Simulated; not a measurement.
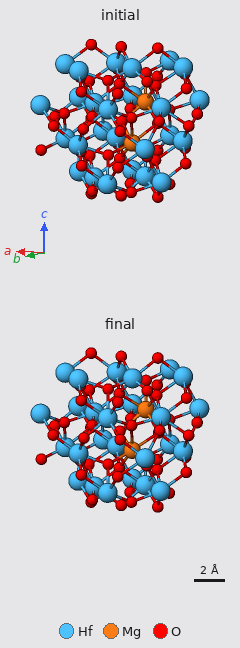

The structure of a defect cell of composition Hf30Mg2O64 before (top) and after (bottom) a relaxation, at one scale.

The picture is a ball-and-stick view of the atoms within 5.8 Å of the atom that moves most (axes of the cell of the calculation), seen from a free direction.

Level of theory: DFT, PBEsol, PAW, plane waves. (plane-wave cutoff 420 eV; k-point mesh 1 × 1 × 1; mesh shifted by (0.25, 0.25, 0.25); collinear spin; atoms relaxed in a fixed cell; force threshold 0.03 eV/Å; at most 80 steps)

**Describe what moved and what it gained.**

The energy falls by 1.484 eV per cell of the calculation in 6 geometry steps. The largest force component goes from 1.7 to 0.015 eV/Å. An O atom moves most: 0.15 Å along [2 1 −1]. By element the largest moves are O 0.15 Å, Mg 0.13 Å, Hf 0.10 Å. The cell doesn't change. Near-neighbour distances that change, for instance: Mg–O 2.096 → 2.310 Å, Mg–O 2.115 → 2.323 Å, Mg–O 2.195 → 2.373 Å, Mg–O 2.205 → 2.318 Å. Among the angles between lasting bonds that change: Mg–O–Mg 109.3° → 103.4°, Hf–O–Hf 100.3° → 105.6°, Hf–O–Hf 128.7° → 133.9°.

Timing: the PBEsol relaxation behind this (96 atoms in its input) took 14 s on one NVIDIA GB200 GPU, with 8 threads of Arm Neoverse V2. The command was `dft run in.yaml --threads 8 --pin off --max-ram 118750MiB --runs-dir r --events-out ev --progress --plain --backend cuda --devices 0, --max-vram 170GiB`. The host was shared, and the program was a development build.
